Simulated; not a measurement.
# HgBr4: from a guess to a relaxed structure, part 3 of 3

The task: take a trial cell of HgBr4 to zero force and stress.

DFT PBE, scalar-relativistic, plane waves, PAW. The steps go on from the part before.

### 4 Full relaxation

The end of the coarse run is made exact in the group found at a tolerance of 0.06 Å and reduced to its primitive cell.

Contents of input.yaml:

```yaml
crystal:
  lattice:
    - [5.5995889231, 0.0, 0.0]
    - [0.0, 5.5995889231, 0.0]
    - [0.0, 0.0, 5.5995889231]
  atoms:
    - { symbol: Hg, position: [0.5, 0.5, 0.5] }
    - { symbol: Br, position: [0.5, 0.0, 0.0] }
    - { symbol: Br, position: [0.0, 0.5, 0.0] }
    - { symbol: Br, position: [0.0, 0.0, 0.5] }
    - { symbol: Br, position: [0.0, 0.0, 0.0] }
basis:
  ecutwfc: 420
kpoints:
  mp_grid: { grid: [8, 8, 8] }
hamiltonian:
  xc: pbe
scf:
  occupations: { method: gaussian, width: 0.1 }
output:
  forces: true
  stress: true
  eigenvalues: true
relax:
  adjacent_minimum: "off"
  f_tol: 0.01
  max_steps: 80
  cell: { stress_tol: 0.05 }
```

Started as:

```bash
$ dft run input.yaml --threads 1 --pin off --max-ram 2048MiB --backend cpu --events-out ev --progress --plain --runs-dir out
```

Output:

```text
Warning: RAYON_NUM_THREADS=1 ignored (pool sized by the plan → 1); use --threads N
Engine: dft, aarch64-unknown-linux-gnu
Pseudopotentials: kind: paw
Pseudopotential: Hg, paw, valence charge 20, recommended cutoff 420 eV (normal), Hg.paw
Pseudopotential: Br, paw, valence charge 7, recommended cutoff 420 eV (normal), Br.paw
Functional definition: PBE
  parameter kappa = 0.804
  parameter beta = 0.06672455060314922
  exchange = pbe_x(kappa = kappa, mu = beta*pi^2/3)
  correlation = pbe_c(beta = beta)
Crystal: 5 atoms, lattice volume = 175.577 Å³
Basis set: ecut = 420 eV, 3407 PW (Γ), exchange–correlation on 80×80×80 points (8 copies of the dense FFT grid, shifted against one another)
Bands: 29, of which v1, the nominal top of the filled ones, is band 24 counted from 1 (23 counted from 0)
Symmetry: 48 space group operations
Space group: Pm-3m (ITA 221), of the structure as read, at distance tolerance 5.6e-5 Å
k-points: 35 of 512
Non-local potential: Hg, projectors of the file, l = 0: 3, l = 1: 2, l = 2: 2, l = 3: 1
Non-local potential: Br, projectors of the file, l = 0: 2, l = 1: 2, l = 2: 2
PAW form: soft (Blöchl's): semilocal exchange-correlation on the pseudo side does not see the compensation charge
PAW one-centre angular grid: Hg, 590 points (default); XC on 64 Gauss nodes
PAW one-centre angular grid: Br, 110 points (default); XC on 64 Gauss nodes
Initial density: superposition of atomic densities (neutral atoms: chi_scale 0, normalization atom), corrected by the library's trained network
Initial wavefunctions: pseudopotential atomic-orbital guess
Functional: x = pbe(κ = 0.804, μ = 0.2195149727645171), c = pbe(β = 0.06672455060314922)
SCF iter   1: F=—  HF=-24945.123112 eV  |F-HF|=—  |Δ(HF+E_count)|=         —  Δρ=6.57e-3  dr2=2.86e-1  ethr=1.77e-3  ⟨swp⟩=6.6  Hψ=4709  notcnv=0
preconditioner: auto → LDOS  [metal: Δε(μ)=0.037 eV  Ē_g=8.843 eV  σ=0.100 eV  W_gap=0.21  n_scr=26 (ndim 8)  ℏωp=17.7 eV  f_vac=0.038  D(μ)=2.45/eV (n_scr^D=18)  β→1.0]
SCF iter   2: F=—  HF=-24945.096888 eV  |F-HF|=—  |Δ(HF+E_count)|=   2.62e-2  Δρ=8.13e-3  dr2=2.95e-1  ethr=5.96e-4  ⟨swp⟩=2.8  Hψ=2073  notcnv=0  defer=16
SCF iter   3: F=—  HF=-24945.066789 eV  |F-HF|=—  |Δ(HF+E_count)|=   3.01e-2  Δρ=2.32e-3  dr2=2.91e-2  ethr=5.96e-4  ⟨swp⟩=1.0  Hψ=998  notcnv=0  defer=16
SCF iter   4: F=—  HF=-24945.062106 eV  |F-HF|=—  |Δ(HF+E_count)|=   4.68e-3  Δρ=1.66e-3  dr2=1.45e-2  ethr=6.07e-5  ⟨swp⟩=1.1  Hψ=1289  notcnv=0  defer=15
SCF iter   5: F=—  HF=-24945.062704 eV  |F-HF|=—  |Δ(HF+E_count)|=   5.98e-4  Δρ=1.96e-3  dr2=2.33e-2  ethr=3.02e-5  ⟨swp⟩=1.8  Hψ=1423  notcnv=0  defer=15
SCF iter   6: F=—  HF=-24945.062491 eV  |F-HF|=—  |Δ(HF+E_count)|=   2.13e-4  Δρ=2.00e-3  dr2=2.59e-2  ethr=3.02e-5  ⟨swp⟩=1.0  Hψ=998  notcnv=0  defer=15
SCF iter   7: F=—  HF=-24945.060102 eV  |F-HF|=—  |Δ(HF+E_count)|=   2.39e-3  Δρ=1.11e-3  dr2=7.94e-3  ethr=3.02e-5  ⟨swp⟩=1.0  Hψ=998  notcnv=0  defer=15
SCF iter   8: F=—  HF=-24945.059355 eV  |F-HF|=—  |Δ(HF+E_count)|=   7.46e-4  Δρ=3.93e-4  dr2=1.02e-3  ethr=1.65e-5  ⟨swp⟩=1.0  Hψ=998  notcnv=0  defer=15
SCF iter   9: F=—  HF=-24945.059255 eV  |F-HF|=—  |Δ(HF+E_count)|=   1.00e-4  Δρ=2.00e-5  dr2=1.86e-6  ethr=2.12e-6  ⟨swp⟩=1.0  Hψ=998  notcnv=0  defer=15
SCF iter  10: F=—  HF=-24945.059170 eV  |F-HF|=—  |Δ(HF+E_count)|=   8.48e-5  Δρ=3.56e-6  dr2=2.44e-8  ethr=2.08e-10  ⟨swp⟩=7.0  Hψ=5797  notcnv=0
SCF iter  11: F=-24945.059170 eV  HF=-24945.059170 eV  |F-HF|=1.06e-9  |Δ(HF+E_count)|=   5.80e-9  Δρ=6.16e-7  dr2=1.33e-9  ethr=5.09e-11  ⟨swp⟩=2.0  Hψ=3521  notcnv=0
SCF 1 converged in 11 iterations: F = -24945.059170 eV  dr2 = 1.33e-9
relax step   1: F+E_penalty+E_count = -24945.05917012 eV  Δ(F+E_penalty+E_count) = +0.000e0 eV  max|allowed force component| = 3.793e-28 eV/Å  Δτ_max = 0.0000 Å  P = -0.701 GPa  Ω = 175.577 Å³  (11 SCF iters, dr2 threshold 1.00e-7 eV, accepted)
Crystal: 5 atoms, lattice volume = 172.460 Å³
Initial density: handed on by an earlier stage of this run
Initial wavefunctions: those handed on with the density
iter 1 solved again at ethr=1.10e-4 eV; its pass at ethr=3.10e-3 eV (dr2=5.29e-2 eV) is discarded
SCF iter   1: F=—  HF=-24945.076276 eV  |F-HF|=—  |Δ(HF+E_count)|=         —  Δρ=2.70e-3  dr2=5.27e-2  ethr=1.10e-4  ⟨swp⟩=1.0  Hψ=5099  notcnv=0
preconditioner: auto → LDOS  [metal: Δε(μ)=0.021 eV  Ē_g=8.896 eV  σ=0.100 eV  W_gap=0.11  n_scr=26 (ndim 8)  ℏωp=17.9 eV  f_vac=0.034  D(μ)=5.19/eV (n_scr^D=32)  β→1.0]
SCF iter   2: F=—  HF=-24945.070604 eV  |F-HF|=—  |Δ(HF+E_count)|=   5.67e-3  Δρ=1.17e-3  dr2=1.92e-3  ethr=1.10e-4  ⟨swp⟩=1.0  Hψ=1015  notcnv=0
SCF iter   3: F=—  HF=-24945.070217 eV  |F-HF|=—  |Δ(HF+E_count)|=   3.87e-4  Δρ=5.35e-4  dr2=1.31e-3  ethr=4.00e-6  ⟨swp⟩=2.9  Hψ=1888  notcnv=0
SCF iter   4: F=—  HF=-24945.070092 eV  |F-HF|=—  |Δ(HF+E_count)|=   1.25e-4  Δρ=1.18e-4  dr2=2.07e-5  ethr=2.74e-6  ⟨swp⟩=2.0  Hψ=1142  notcnv=0
SCF iter   5: F=—  HF=-24945.069999 eV  |F-HF|=—  |Δ(HF+E_count)|=   9.30e-5  Δρ=4.21e-5  dr2=4.32e-6  ethr=4.30e-8  ⟨swp⟩=2.0  Hψ=1828  notcnv=0
SCF iter   6: F=—  HF=-24945.070000 eV  |F-HF|=—  |Δ(HF+E_count)|=   3.86e-7  Δρ=1.95e-5  dr2=1.32e-6  ethr=8.99e-9  ⟨swp⟩=2.0  Hψ=1282  notcnv=0
SCF iter   7: F=-24945.069999 eV  HF=-24945.069999 eV  |F-HF|=2.00e-7  |Δ(HF+E_count)|=   1.09e-7  Δρ=7.51e-6  dr2=2.28e-7  ethr=1.04e-9  ⟨swp⟩=5.8  Hψ=4157  notcnv=0
SCF 2 converged in 7 iterations: F = -24945.069999 eV  dr2 = 2.28e-7
relax step   2: F+E_penalty+E_count = -24945.06999920 eV  Δ(F+E_penalty+E_count) = -1.083e-2 eV  max|allowed force component| = 1.595e-29 eV/Å  Δτ_max = 0.0000 Å  P = -0.378 GPa  Ω = 172.460 Å³  energy of the carried Pulay correction = +2.667e-4 eV  (7 SCF iters, dr2 threshold 5.00e-7 eV, accepted)
Crystal: 5 atoms, lattice volume = 168.955 Å³
Basis set: ecut = 420 eV, 3287 PW (Γ), exchange–correlation on 80×80×80 points (8 copies of the dense FFT grid, shifted against one another)
iter 1 solved again at ethr=1.29e-4 eV; its pass at ethr=3.10e-3 eV (dr2=6.21e-2 eV) is discarded
SCF iter   1: F=—  HF=-24945.082004 eV  |F-HF|=—  |Δ(HF+E_count)|=         —  Δρ=2.96e-3  dr2=6.18e-2  ethr=1.29e-4  ⟨swp⟩=1.0  Hψ=5091  notcnv=0
preconditioner: auto → LDOS  [metal: Δε(μ)=0.021 eV  Ē_g=8.963 eV  σ=0.100 eV  W_gap=0.12  n_scr=26 (ndim 8)  ℏωp=18.1 eV  f_vac=0.034  D(μ)=4.64/eV (n_scr^D=26)  β→1.0]
SCF iter   2: F=—  HF=-24945.074838 eV  |F-HF|=—  |Δ(HF+E_count)|=   7.17e-3  Δρ=1.30e-3  dr2=2.07e-3  ethr=1.29e-4  ⟨swp⟩=1.0  Hψ=1015  notcnv=0
SCF iter   3: F=—  HF=-24945.074379 eV  |F-HF|=—  |Δ(HF+E_count)|=   4.60e-4  Δρ=5.68e-4  dr2=1.41e-3  ethr=4.32e-6  ⟨swp⟩=2.5  Hψ=1821  notcnv=0
SCF iter   4: F=—  HF=-24945.074243 eV  |F-HF|=—  |Δ(HF+E_count)|=   1.36e-4  Δρ=1.42e-4  dr2=3.58e-5  ethr=2.93e-6  ⟨swp⟩=2.0  Hψ=1252  notcnv=0
SCF iter   5: F=—  HF=-24945.074174 eV  |F-HF|=—  |Δ(HF+E_count)|=   6.95e-5  Δρ=5.92e-5  dr2=1.03e-5  ethr=7.46e-8  ⟨swp⟩=2.0  Hψ=1785  notcnv=0
SCF iter   6: F=—  HF=-24945.074173 eV  |F-HF|=—  |Δ(HF+E_count)|=   6.39e-7  Δρ=3.12e-5  dr2=3.51e-6  ethr=2.15e-8  ⟨swp⟩=2.0  Hψ=1184  notcnv=0
SCF iter   7: F=—  HF=-24945.074172 eV  |F-HF|=—  |Δ(HF+E_count)|=   6.53e-7  Δρ=1.16e-5  dr2=5.65e-7  ethr=7.32e-9  ⟨swp⟩=1.8  Hψ=1057  notcnv=0
SCF iter   8: F=-24945.074172 eV  HF=-24945.074172 eV  |F-HF|=6.07e-9  |Δ(HF+E_count)|=   1.15e-7  Δρ=1.90e-6  dr2=8.81e-9  ethr=7.44e-10  ⟨swp⟩=5.8  Hψ=4251  notcnv=0
SCF 3 converged in 8 iterations: F = -24945.074172 eV  dr2 = 8.81e-9
relax step   3: F+E_penalty+E_count = -24945.07417219 eV  Δ(F+E_penalty+E_count) = -4.173e-3 eV  max|allowed force component| = 1.661e-29 eV/Å  Δτ_max = 0.0000 Å  P = +0.033 GPa  Ω = 168.955 Å³  energy of the carried Pulay correction = +5.722e-4 eV  (8 SCF iters, dr2 threshold 3.57e-7 eV, accepted)
Initial wavefunctions: pseudopotential atomic-orbital guess (no wavefunctions were taken with the density)
iter 1 solved again at ethr=2.58e-7 eV; its pass at ethr=3.10e-3 eV (dr2=1.24e-4 eV) is discarded
SCF iter   1: F=—  HF=-24945.073613 eV  |F-HF|=—  |Δ(HF+E_count)|=         —  Δρ=4.20e-5  dr2=4.97e-7  ethr=2.58e-7  ⟨swp⟩=4.1  Hψ=7840  notcnv=0
preconditioner: auto → LDOS  [metal: Δε(μ)=0.041 eV  Ē_g=8.936 eV  σ=0.100 eV  W_gap=0.23  n_scr=26 (ndim 8)  ℏωp=18.1 eV  f_vac=0.034  D(μ)=7.27/eV (n_scr^D=80)  β→1.0]
SCF iter   2: F=—  HF=-24945.073540 eV  |F-HF|=—  |Δ(HF+E_count)|=   7.31e-5  Δρ=1.08e-5  dr2=2.42e-7  ethr=1.04e-9  ⟨swp⟩=2.3  Hψ=1938  notcnv=0
SCF iter   3: F=—  HF=-24945.073540 eV  |F-HF|=—  |Δ(HF+E_count)|=   4.83e-8  Δρ=4.72e-6  dr2=7.74e-8  ethr=5.04e-10  ⟨swp⟩=2.0  Hψ=1682  notcnv=0
SCF iter   4: F=—  HF=-24945.073540 eV  |F-HF|=—  |Δ(HF+E_count)|=   8.98e-9  Δρ=2.04e-6  dr2=1.55e-8  ethr=1.61e-10  ⟨swp⟩=2.0  Hψ=1252  notcnv=0
SCF iter   5: F=—  HF=-24945.073540 eV  |F-HF|=—  |Δ(HF+E_count)|=   1.66e-9  Δρ=1.07e-6  dr2=5.13e-9  ethr=3.22e-11  ⟨swp⟩=1.0  Hψ=1015  notcnv=0
SCF iter   6: F=—  HF=-24945.073540 eV  |F-HF|=—  |Δ(HF+E_count)|=  4.95e-10  Δρ=2.83e-7  dr2=3.42e-10  ethr=1.07e-11  ⟨swp⟩=1.0  Hψ=1015  notcnv=0
SCF iter   7: F=—  HF=-24945.073540 eV  |F-HF|=—  |Δ(HF+E_count)|=  5.82e-11  Δρ=1.14e-7  dr2=5.59e-11  ethr=1.00e-12  ⟨swp⟩=1.6  Hψ=1071  notcnv=0
SCF iter   8: F=-24945.073540 eV  HF=-24945.073540 eV  |F-HF|=1.09e-11  |Δ(HF+E_count)|=  1.46e-11  Δρ=2.13e-8  dr2=1.45e-12  ethr=1.00e-12  ⟨swp⟩=4.3  Hψ=3456  notcnv=0
SCF 4 converged in 8 iterations: F = -24945.073540 eV  dr2 = 1.45e-12
relax step   4: F+E_penalty+E_count = -24945.07354004 eV  Δ(F+E_penalty+E_count) = +6.322e-4 eV  max|allowed force component| = 5.259e-30 eV/Å  Δτ_max = 0.0000 Å  P = +0.036 GPa  Ω = 168.955 Å³  stress off target by 3.58e-2 GPa  SCF on the basis re-selected at this cell (its energy is not comparable with the rows above)  (8 SCF iters)
basis re-selected at this cell: Δ(F+E_penalty+E_count) = +6.322e-4 eV, ΔP = +0.002 GPa vs the last step (what re-selecting the basis moved, of the pressure what is left beyond the Pulay correction that the steps carried, after the strain that the cell walked since its last selection, with what the two solves' SCF thresholds leave and, on support functions, any second-order correction that the steps lacked; it is no measure of the basis error at this ecutwfc). This SCF's stress stands 3.58e-2 GPa from its target on what of the cell is left free (relax.cell.stress_tol is 5.00e-2 GPa) and its largest allowed force component is 5.26e-30 eV/Å (relax.f_tol is 1.00e-2 eV/Å): within both
SCF converged after 8 iterations
Free energy (F): -24945.073540 eV
Harris-Foulkes:  -24945.073540 eV  (|F-HF|=1.09e-11)
Internal energy: -24945.037187 eV  (E = F + TS)
E sigma→0 (E₀):  -24945.055364 eV
Entropy (-TS):   -0.036353 eV (-7.271 meV/atom)
Fermi energy:    3.094536 eV
--- Per-component energies (eV) ---
  E_band       = -652.491155
  E_kinetic    = 1129.552102
  E_local      = -4688.668641  (includes V_loc(G=0)·N_el)
  E_nonlocal   = 354.667282
  E_hartree    = 1855.670802
  E_xc         = -1269.817451
  E_vxc        = -665.631748  (∫ρ·V_xc dr)
  E_paw        = -18934.631856  (= ΣΔE_a)
  E_vpaw       = -493.752642  (= ΣTr[D̂ρ^β])
  E_aug_tail   = 0.000870  (compensation charges beyond the density's cutoff)
  E_ewald      = -3391.810296
  E_smearing   = -0.036353  (= −TS)
  E_closure    = -0.000000  (closes the sum)
  Σ components = -24945.073540   (vs F -24945.073540, Δ=0.00e0)
--- Forces (eV/Å), atoms counted from 1 ---
  atom   1  Hg     0.00000000     0.00000000    -0.00000000
  atom   2  Br     0.00000000    -0.00000000    -0.00000000
  atom   3  Br    -0.00000000     0.00000000     0.00000000
  atom   4  Br    -0.00000000     0.00000000     0.00000000
  atom   5  Br    -0.00000000    -0.00000000     0.00000000
  max |Σ_I F_I| component: 5.26e-30 eV/Å
--- Stress (GPa, compression-positive) ---
        0.035759      -0.000000      -0.000000
       -0.000000       0.035759       0.000000
       -0.000000       0.000000       0.035759
  P = ⅓ Tr σ = 0.0358 GPa (0.358 kbar)
--- Band table (eV; the first three rows and the last of 35) ---
  k-point 0: bands = ["-109.2022", "-57.6659", "-57.6659", "-57.6659", "-13.8069", "-10.7853", "-10.7853", "-10.1262", "-2.9370", "-2.9370", "-2.9370", "-1.0897", "-1.0897", "-1.0843", "-1.0843", "-1.0843", "1.6073", "1.6073", "1.6073", "1.7234", "1.7234", "1.7234", "1.9563", "4.6873", "4.6873", "4.6873", "9.5306", "9.5306", "9.5306"]
  k-point 1: bands = ["-109.2022", "-57.6659", "-57.6659", "-57.6659", "-13.7865", "-10.8141", "-10.7848", "-10.1661", "-2.9278", "-2.9278", "-2.7157", "-1.0944", "-1.0871", "-1.0871", "-1.0871", "-1.0842", "1.3282", "1.5863", "1.5863", "1.7114", "1.7114", "1.7145", "2.2909", "4.2450", "4.6860", "4.6860", "9.1825", "9.4602", "9.4602"]
  k-point 2: bands = ["-109.2022", "-57.6659", "-57.6659", "-57.6659", "-13.7350", "-10.8978", "-10.7836", "-10.2448", "-2.9052", "-2.9052", "-2.1032", "-1.1058", "-1.0936", "-1.0936", "-1.0838", "-1.0806", "1.0211", "1.4988", "1.4988", "1.6933", "1.7218", "1.7218", "2.7114", "3.2271", "4.6839", "4.6839", "8.3130", "9.2705", "9.2705"]
  k-point 34: bands = ["-109.2022", "-57.6659", "-57.6659", "-57.6659", "-13.2893", "-11.0368", "-11.0368", "-11.0368", "-1.0815", "-1.0815", "-1.0815", "-1.0664", "-1.0664", "-0.2714", "-0.2714", "-0.2714", "0.4625", "0.4625", "0.4625", "0.9142", "0.9142", "1.1195", "2.1336", "2.3214", "2.3214", "2.3214", "9.5202", "9.5202", "9.5202"]
--- Relaxed structure (3 steps of the walk, 3 accepted, 1 SCFs on fresh bases) ---
  F+E_penalty+E_count = -24945.07354004 eV   max|allowed force component| = 5.259e-30 eV/Å   (the final SCF, on the basis selected at the relaxed cell)
  cell:  # Å, volume = 168.9551 Å³
    - [5.528284861032815, 3.9000081373841526e-33, -2.182720603638867e-33]
    - [3.9000081373841526e-33, 5.528284861032815, -6.419766481290786e-35]
    - [-2.182720603638867e-33, -6.419766481290786e-35, 5.528284861032815]
  atoms:
    - { symbol: Hg, position: [0.5, 0.5, 0.5] }
    - { symbol: Br, position: [0.5, -2.866177575469078e-35, 1.1464710300786371e-36] }
    - { symbol: Br, position: [1.60505944228773e-34, 0.5, -1.7197065453891063e-36] }
    - { symbol: Br, position: [6.878826181367902e-35, 2.292942060349977e-35, 0.5] }
    - { symbol: Br, position: [-1.4904123392149642e-34, -1.7197065452608532e-35, 1.5477358907709497e-35] }
```

It took 76 s on 1 thread of Arm Neoverse N1, shared host; peak memory 0.46 GiB.

Relaxation path:

| step | energy from step 1 (eV/cell) | largest force component (eV/Å) | pressure (GPa) | volume (Å³) |
| --- | --- | --- | --- | --- |
| 1 | 0.0000 | 0.0000 | -0.70 | 175.58 |
| 2 | -0.0108 | 0.0000 | -0.38 | 172.46 |
| 3 | -0.0150 | 0.0000 | 0.03 | 168.96 |
| 4 | -0.0144 | 0.0000 | 0.04 | 168.96 |

Step 1 is the start. Step 4 repeats the geometry before it on a plane-wave basis chosen anew for that cell, so its energy need not be comparable with the rows above.

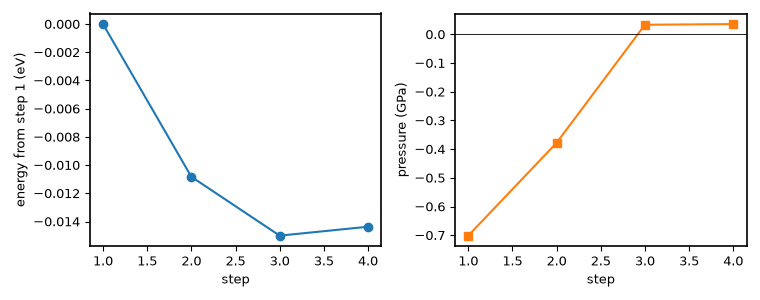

Energy and pressure along the relaxation.

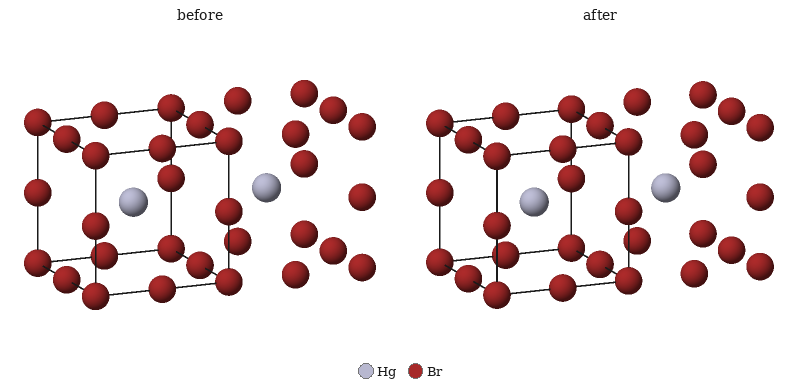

Before and after, at one scale. The change is too small to see at this scale.

|  | before | after | change |
| --- | --- | --- | --- |
| a (Å) | 5.600 | 5.528 | -1.3 % |
| b (Å) | 5.600 | 5.528 | -1.3 % |
| c (Å) | 5.600 | 5.528 | -1.3 % |
| volume (Å³/atom) | 35.12 | 33.79 | -3.8 % |
| shortest distance (Å) | 2.800 | 2.764 | -1.3 % |
| space group (0.01 Å) | Pm-3m | Pm-3m | same |

The run keeps the 48 symmetry operations of the start, so it could not have lowered the symmetry.

### 5 Changed: ecutwfc 400 eV, preconditioner ldos

Contents of input.yaml:

```yaml
crystal:
  lattice:
    - [5.528284861, 0.0, 0.0]
    - [0.0, 5.528284861, 0.0]
    - [0.0, 0.0, 5.528284861]
  atoms:
    - { symbol: Hg, position: [0.5, 0.5, 0.5] }
    - { symbol: Br, position: [0.5, 0.0, 0.0] }
    - { symbol: Br, position: [0.0, 0.5, 0.0] }
    - { symbol: Br, position: [0.0, 0.0, 0.5] }
    - { symbol: Br, position: [0.0, 0.0, 0.0] }
basis:
  ecutwfc: "400 eV"
kpoints:
  mp_grid: { grid: [8, 8, 8] }
hamiltonian:
  xc: pbe
scf:
  occupations: { method: gaussian, width: 0.1 }
  mixing: { preconditioner: ldos }
output:
  forces: true
  eigenvalues: true
  stress: true
```

Started as:

```bash
$ dft run input.yaml --threads 1 --pin off --max-ram 2048MiB --backend cpu --events-out ev --progress --plain --runs-dir out
```

Output, cut to the lines that bear on the results:

```text
Warning: basis.ecutwfc = 400 eV is below the records' recommended 420 eV, and the density's cutoff is lower with it unless basis.ecutrho_ratio is high enough to keep the records' density cutoff: compare with a run at a higher cutoff
Warning: RAYON_NUM_THREADS=1 ignored (pool sized by the plan → 1); use --threads N
[...]
[... 4 set-up lines as earlier in the session ...]
[...]
Fermi energy:    3.094539 eV
[...]
--- Forces (eV/Å), atoms counted from 1 ---
  atom   1  Hg     0.00000000    -0.00000000     0.00000000
  atom   2  Br     0.00000000    -0.00000000    -0.00000000
  atom   3  Br    -0.00000000     0.00000000    -0.00000000
  atom   4  Br     0.00000000    -0.00000000    -0.00000000
  atom   5  Br    -0.00000000     0.00000000     0.00000000
[...]
--- Stress (GPa, compression-positive) ---
        0.036437       0.000000       0.000000
        0.000000       0.036437       0.000000
        0.000000       0.000000       0.036437
  P = ⅓ Tr σ = 0.0364 GPa (0.364 kbar)
--- Band table (eV; the first three rows and the last of 35) ---
[...]
```

Wall time 20 s (1 thread of Arm Neoverse N1, shared host); peak memory 0.43 GiB.

```tsv
run	ending	energy change	pressure (GPa)	gap (eV)	force (eV/Å)	cycles	time
step 4	converged	0	0.0	0.00	0.00	-	76 s
variant	converged	+0.2 meV/atom	0.0	0.00	0.00	12	20 s
```

Changing the cutoff and mixing leaves the energy as it was (+0.2 meV/atom).

### 6 Outcome

What follows sums up all 3 parts. Changes of volume or cell count from the first structure of part 1.

| quantity | value |
| --- | --- |
| symmetry at the end (tolerance 0.05 Å) | space group Pm-3m (No. 221) |
| conventional cell | a = 5.528 Å, b = 5.528 Å, c = 5.528 Å, α = 90.00°, β = 90.00°, γ = 90.00° |
| volume | 33.79 Å³/atom |
| energy over the elements | +0.22 eV/atom |
| gap on the mesh | none (metal) |

**Reading.** The space group Pm-3m (No. 221) is kept, and the volume per atom shrinks by 16.8 % from the first guess. With a positive formation energy it can't be a ground state. No finished test with a distortion of lower symmetry is shown, so the end may be a saddle point. Spin-orbit coupling is left out for Hg.
